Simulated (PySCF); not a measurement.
# C4H12Cl4O2Si (SMILES CO(C)->[Si](Cl)(Cl)(Cl)(Cl)<-O(C)C): what the fields show

Input

```
{"job": {"kind": "nmr", "xc": "PBE0", "basis": "pcSseg-1"}, "charge": 0, "multiplicity": 1}
Si    -0.012245    -0.066981     0.002623
O      0.226384    -0.102553     1.961808
C     -0.425027     0.826804     2.828688
C      1.310117    -0.791025     2.586617
H     -1.288462     1.230074     2.292926
H      0.269933     1.636212     3.095931
H     -0.757221     0.284078     3.725489
H      2.127709    -0.086647     2.797707
H      0.935673    -1.246260     3.514786
H      1.648187    -1.569586     1.897268
O     -0.256063    -0.077513    -1.955173
C      0.362452     0.874548    -2.819965
C     -1.266554    -0.851156    -2.601159
H      1.147304     1.379953    -2.251432
H     -0.387653     1.602245    -3.163165
H      0.801086     0.335384    -3.672365
H     -2.109391    -0.200942    -2.877639
H     -0.825555    -1.319252    -3.493250
H     -1.595866    -1.620844    -1.898081
Cl     2.130769     0.017290    -0.285043
Cl    -2.155208    -0.134531     0.289735
Cl    -0.084803     2.098001     0.021333
Cl     0.061713    -2.227667    -0.019368
```

Command:

```sh
OMP_NUM_THREADS=2 python probes_run.py task.json out
```

Geometry: PBE0-D3(BJ)/def2-SVP.

The calculation used PBE0/pcSseg-1, SCF density, gas phase, non-relativistic (PySCF).

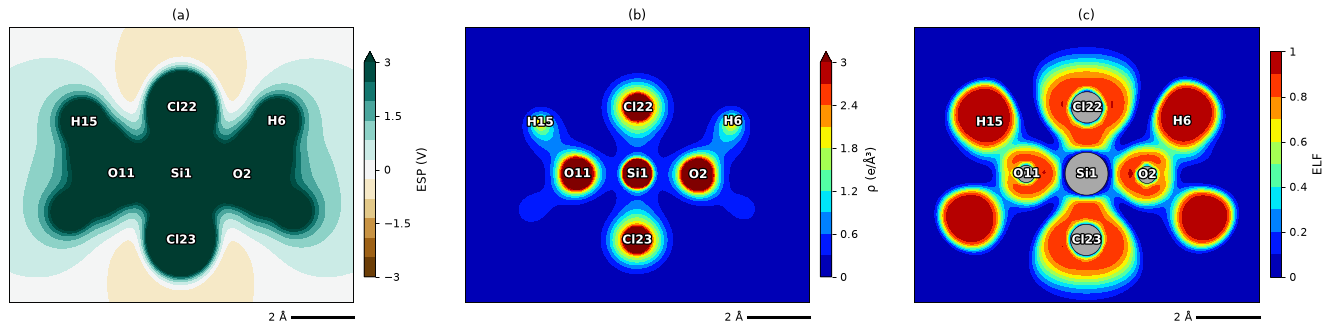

Figure 1. (a) molecular electrostatic potential; (b) electron density; (c) electron localisation function on the plane of atoms O11, Si1 and Cl23. Grey discs cover the atomic cores in the ELF map.

Question: What does the map show?

Answer:
- The section cuts through Si, O, H and Cl sites.
- Si–O (1.97 Å): the density is about 0.54 e/Å³ at the midpoint, with its minimum of 0.41 e/Å³ about 0.8 Å from Si; the ELF peaks at about 0.90 in the valence shell of O, 0.6 Å from its nucleus, and is about 0.65 at the midpoint.
- Si–Cl (2.16 Å): the density is about 0.78 e/Å³ at the midpoint; the ELF peaks at about 0.90 between the atoms: a shared but strongly polarised pair.
- The ELF also peaks beside Cl23, away from the bonds: lone-pair regions.
- In this plane, outside the dense part of the molecule, the potential is most negative (−0.7 V) near Cl23.

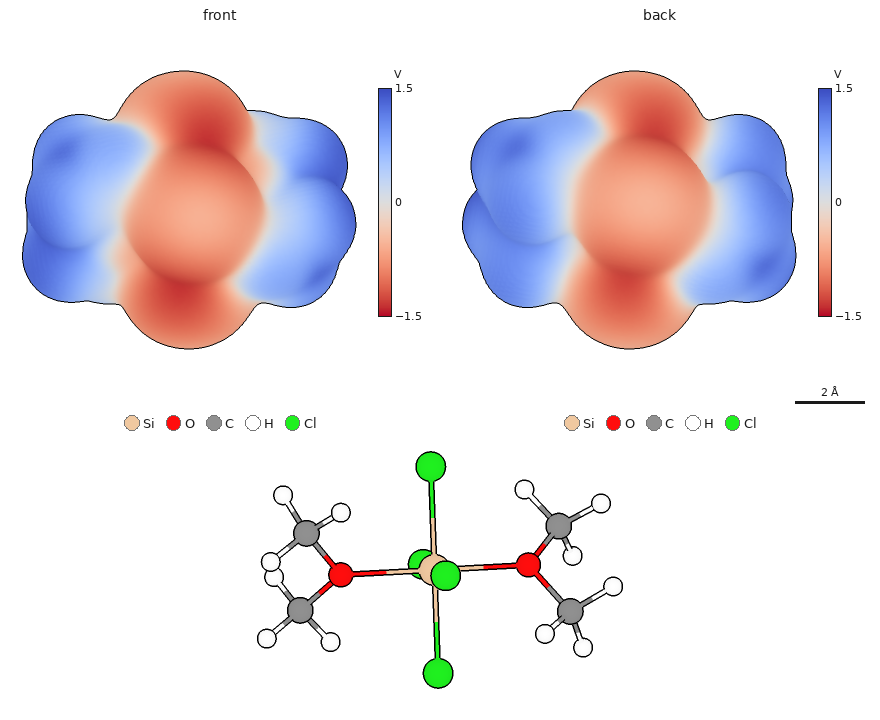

Figure 2. The molecular electrostatic potential painted on the density surface at 0.002 e/bohr³, seen from the front and from behind; red is negative and blue positive. The bare structure is drawn below in the same view.

Question: Where is the surface potential most negative and most positive?

Answer: The most negative region (about −1.3 V, or −30 kcal/mol for a unit charge) lies over Cl20, Cl21, Cl22 and Cl23, the most positive (about +1.3 V, or +30 kcal/mol for a unit charge) over H7, H9, H16 and H18.

Run time: the PBE0/pcSseg-1 NMR shielding run behind this (23 atoms in its input) took 91 s (wall time) on 2 threads of Intel Xeon Platinum 8259CL, with a peak memory of 2.3 GiB. The host was shared with other jobs.
